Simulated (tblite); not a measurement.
**C6H9GeNO: geometry relaxation (part 2 of 2)**

The same run, continued: C6H9GeNO, SMILES C=C=C=C([CH2][GeH3])C(N)=O; GFN2-xTB geometry optimisation, gas phase (tblite 0.8.0). It belongs to a series of runs on one base structure; here: H on C replaced by CONH2.

Geometry of the input (Å):
```
C  3.5511  -0.2515  0.7970
C  2.3105  -0.0954  0.3784
C  1.1167  0.0434  -0.0113
C  -0.1275  0.2023  -0.4345
C  -0.7983  -0.9460  -1.1378
Ge -2.1673  -1.7511  -0.0127
C  -0.8312  1.4887  -0.2393
N  -0.2298  2.5683  0.4976
O  -1.9773  1.6410  -0.7242
H  4.0471  0.5685  1.2931
H  4.0493  -1.1922  0.6460
H  -0.0695  -1.7403  -1.4147
H  -1.2695  -0.5773  -2.0737
H  -1.4982  -2.2660  1.2917
H  -2.8222  -2.9275  -0.7596
H  -3.2484  -0.6978  0.3523
H  0.7094  2.4806  0.9328
H  -0.7537  3.4585  0.6072
```

**Trajectory as extended XYZ, continued**
```
18
Properties=species:S:1:pos:R:3:forces:R:3 step=85 energy=-714.34340
C     3.6745   -0.1258    0.8028   -0.0320   0.0110   0.0180
C     2.4422   -0.0807    0.3596    0.0250  -0.0120  -0.0070
C     1.2532   -0.0055   -0.0388   -0.0430  -0.0230  -0.0770
C    -0.0172    0.0981   -0.3918    0.0080   0.0000   0.0280
C    -0.7914   -0.8934   -1.1706    0.0060   0.0190   0.0140
Ge   -2.3913   -1.5064   -0.1354   -0.0060  -0.0500   0.0250
C    -0.8277    1.2155    0.1552    0.0970   0.0050  -0.0350
N    -0.1704    2.3762    0.3445    0.0950   0.0290  -0.0330
O    -2.0103    1.0736    0.4083   -0.0910  -0.0320  -0.0050
H     4.0459    0.6537    1.4490    0.0620  -0.0080   0.0120
H     4.3512   -0.9302    0.5636   -0.0540   0.0220  -0.0360
H    -0.1721   -1.7386   -1.4701    0.0180   0.0100   0.0710
H    -1.1833   -0.4264   -2.0785    0.0340   0.0310   0.0080
H    -2.1333   -1.6126    1.3316    0.0320   0.0400  -0.0260
H    -2.5998   -2.9316   -0.6157   -0.0370   0.0120   0.0170
H    -3.6521   -0.7734   -0.4111   -0.0360  -0.0250  -0.0420
H     0.8112    2.4446    0.1370    0.0020  -0.0200   0.0350
H    -0.6381    3.1691    0.7487   -0.0800  -0.0090   0.0330
18
Properties=species:S:1:pos:R:3:forces:R:3 step=99 energy=-714.37012
C     3.7135   -0.1667    0.7269   -0.0130   0.0210  -0.0260
C     2.4631   -0.0775    0.3438   -0.0100  -0.0010   0.0020
C     1.2625    0.0192   -0.0140   -0.0060   0.0340  -0.0030
C    -0.0104    0.1137   -0.3607   -0.0030   0.0070  -0.0060
C    -0.7565   -0.9027   -1.1367   -0.0040  -0.0040   0.0030
Ge   -2.3929   -1.4886   -0.1388   -0.0080   0.0300  -0.0200
C    -0.8547    1.2393    0.1019    0.0200  -0.0140   0.0170
N    -0.2212    2.3850    0.4251   -0.0150  -0.0190   0.0280
O    -2.0686    1.1287    0.1639   -0.0310  -0.0230   0.0040
H     4.1614    0.5869    1.3552    0.0070  -0.0040  -0.0040
H     4.3424   -0.9890    0.4259   -0.0340  -0.0020   0.0080
H    -0.1213   -1.7489   -1.3933    0.0070  -0.0030   0.0250
H    -1.1166   -0.4453   -2.0616    0.0140  -0.0320  -0.0240
H    -2.2502   -1.3603    1.3412    0.0150   0.0120  -0.0070
H    -2.5070   -2.9760   -0.4059    0.0090  -0.0260   0.0010
H    -3.6691   -0.8967   -0.6216    0.0210   0.0270   0.0020
H     0.7818    2.4434    0.4318    0.0160  -0.0330  -0.0010
H    -0.7649    3.1418    0.8052    0.0150   0.0310   0.0010
18
Properties=species:S:1:pos:R:3:forces:R:3 step=113 energy=-714.37662
C     3.7062   -0.1680    0.6990    0.0130   0.0100  -0.0040
C     2.4557   -0.0551    0.3253    0.0120  -0.0110   0.0100
C     1.2541    0.0507   -0.0233   -0.0280   0.0230   0.0000
C    -0.0214    0.1278   -0.3637    0.0050   0.0020  -0.0040
C    -0.7393   -0.9163   -1.1302   -0.0120  -0.0010   0.0030
Ge   -2.3905   -1.4744   -0.1473    0.0020  -0.0010   0.0030
C    -0.8765    1.2456    0.0960    0.0090  -0.0080  -0.0100
N    -0.2370    2.3697    0.4774    0.0350   0.0000  -0.0120
O    -2.0927    1.1437    0.1136    0.0080  -0.0090  -0.0030
H     4.1777    0.5738    1.3234    0.0090   0.0040  -0.0010
H     4.3082   -1.0093    0.3964   -0.0020   0.0030  -0.0010
H    -0.0884   -1.7672   -1.3284   -0.0070   0.0040   0.0070
H    -1.0651   -0.5020   -2.0878    0.0020  -0.0130   0.0060
H    -2.2450   -1.2993    1.3285   -0.0120  -0.0080  -0.0080
H    -2.4940   -2.9723   -0.3669   -0.0100   0.0090  -0.0020
H    -3.6585   -0.8893   -0.6551    0.0010   0.0030  -0.0030
H     0.7682    2.4019    0.5008   -0.0290   0.0080   0.0050
H    -0.7706    3.1463    0.8308    0.0050  -0.0160   0.0130
18
Properties=species:S:1:pos:R:3:forces:R:3 step=127 energy=-714.37811
C     3.7119   -0.1560    0.6907   -0.0020   0.0090  -0.0100
C     2.4602   -0.0438    0.3196   -0.0040  -0.0050  -0.0030
C     1.2583    0.0576   -0.0304    0.0020   0.0060   0.0020
C    -0.0181    0.1283   -0.3705    0.0020  -0.0080   0.0060
C    -0.7354   -0.9290   -1.1197    0.0080  -0.0030  -0.0060
Ge   -2.4031   -1.4641   -0.1537    0.0070   0.0000   0.0240
C    -0.8726    1.2438    0.0924   -0.0140   0.0020   0.0070
N    -0.2357    2.3698    0.4746   -0.0110  -0.0060   0.0110
O    -2.0887    1.1384    0.1172    0.0170   0.0030  -0.0050
H     4.1881    0.5884    1.3085    0.0030   0.0010  -0.0050
H     4.3096   -1.0014    0.3906    0.0020   0.0060   0.0060
H    -0.0858   -1.7869   -1.2898    0.0000  -0.0050   0.0020
H    -1.0476   -0.5410   -2.0925    0.0070   0.0120   0.0020
H    -2.2714   -1.2967    1.3246   -0.0170   0.0000  -0.0110
H    -2.5178   -2.9607   -0.3744   -0.0130  -0.0020  -0.0110
H    -3.6588   -0.8674   -0.6785    0.0010   0.0000   0.0030
H     0.7683    2.4021    0.5083    0.0110  -0.0040   0.0030
H    -0.7702    3.1249    0.8712    0.0020  -0.0040  -0.0160
18
Properties=species:S:1:pos:R:3:forces:R:3 step=141 energy=-714.38043
C     3.7391   -0.1168    0.6587    0.0010   0.0080  -0.0180
C     2.4822   -0.0256    0.3003   -0.0110  -0.0070   0.0130
C     1.2733    0.0565   -0.0302   -0.0080  -0.0130   0.0050
C    -0.0100    0.1082   -0.3462   -0.0140   0.0000   0.0120
C    -0.7290   -0.9592   -1.0804   -0.0040  -0.0060   0.0070
Ge   -2.4420   -1.4521   -0.1718   -0.0050   0.0050  -0.0210
C    -0.8630    1.2276    0.1108   -0.0130   0.0000   0.0010
N    -0.2243    2.3452    0.5128    0.0080  -0.0010  -0.0110
O    -2.0801    1.1313    0.1206    0.0130   0.0040  -0.0050
H     4.2174    0.6531    1.2428    0.0050  -0.0130   0.0070
H     4.3377   -0.9683    0.3791    0.0150   0.0170  -0.0050
H    -0.0908   -1.8320   -1.2138    0.0130  -0.0010   0.0030
H    -1.0048   -0.5890   -2.0715    0.0020   0.0010  -0.0040
H    -2.3881   -1.2861    1.3092    0.0100  -0.0070   0.0140
H    -2.5856   -2.9455   -0.4073    0.0020   0.0100   0.0040
H    -3.6590   -0.8299   -0.7545   -0.0070   0.0060  -0.0030
H     0.7802    2.3795    0.5431   -0.0130  -0.0030   0.0050
H    -0.7619    3.1094    0.8868    0.0070  -0.0020  -0.0040
18
Properties=species:S:1:pos:R:3:forces:R:3 step=155 energy=-714.38224
C     3.7596   -0.0826    0.6294   -0.0010   0.0010   0.0000
C     2.4904   -0.0256    0.3087   -0.0030   0.0000   0.0030
C     1.2750    0.0367   -0.0016   -0.0020   0.0010   0.0010
C    -0.0094    0.0848   -0.3142    0.0000  -0.0040  -0.0070
C    -0.7247   -0.9847   -1.0496   -0.0020  -0.0020  -0.0020
Ge   -2.4750   -1.4344   -0.1932   -0.0020  -0.0070   0.0020
C    -0.8597    1.2137    0.1234    0.0030  -0.0040  -0.0010
N    -0.2167    2.3284    0.5259   -0.0010   0.0010   0.0010
O    -2.0775    1.1310    0.1096   -0.0070   0.0060   0.0010
H     4.2327    0.6975    1.2040    0.0020   0.0010   0.0010
H     4.3761   -0.9151    0.3322    0.0000   0.0000  -0.0020
H    -0.0956   -1.8695   -1.1447    0.0010  -0.0010  -0.0020
H    -0.9592   -0.6311   -2.0577    0.0050   0.0020   0.0020
H    -2.4459   -1.2878    1.2918   -0.0020   0.0000  -0.0010
H    -2.6464   -2.9220   -0.4461    0.0000   0.0010   0.0020
H    -3.6665   -0.7822   -0.7966    0.0030   0.0010   0.0000
H     0.7866    2.3476    0.5844    0.0050   0.0010  -0.0020
H    -0.7527    3.1015    0.8827    0.0020   0.0030   0.0030
```

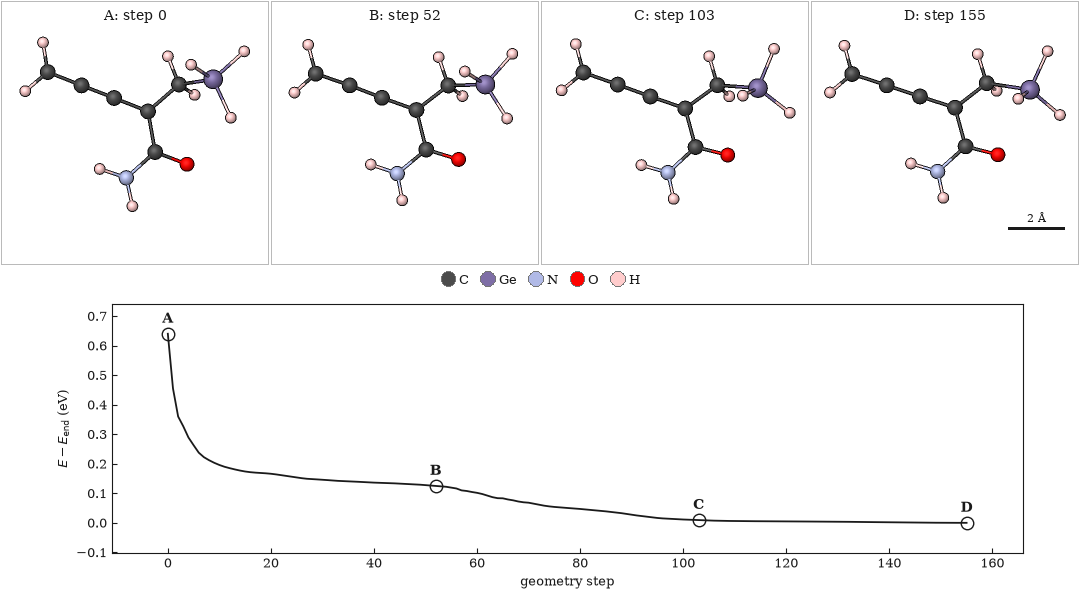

Fig. 1: Frames of the relaxation (ball-and-stick view, seen on its broad side) above the curves, on which the letters mark them (steps are counted from 0).

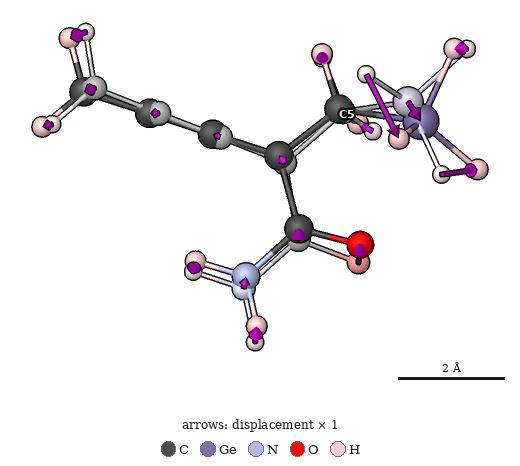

Fig. 2: Start (faint) and end (solid) with the displacements as pink arrows, at true length (ball-and-stick view, seen on its broad side). The two geometries are laid on each other by the best rigid fit. The energy falls by 0.640 eV in 155 geometry steps. The largest force component goes from 2.3 to 0.007 eV/Å. The largest move after the best rigid fit is that of H14, 1.37 Å. By element the largest moves are H 1.37 Å, O 0.97 Å, Ge 0.48 Å, C 0.45 Å, N 0.24 Å. Among the contacts that change: C7–N8 1.439 → 1.348 Å, Ge6–H14 1.554 → 1.493 Å, C5–Ge6 1.946 → 2.000 Å, N8–H17 1.039 → 1.005 Å. Among the angles that change: C5–C4–C7 120.9° → 114.8°, C3–C4–C5 118.5° → 124.0°, C5–Ge6–H16 110.2° → 115.4°. (Atoms are counted from 1 in the order of the input.)

**Summary**

| quantity | value |
| --- | --- |
| outcome | converged |
| total energy | −714.3822 eV |
| wall time | 5.2 s |
| peak memory | 0.18 GiB |
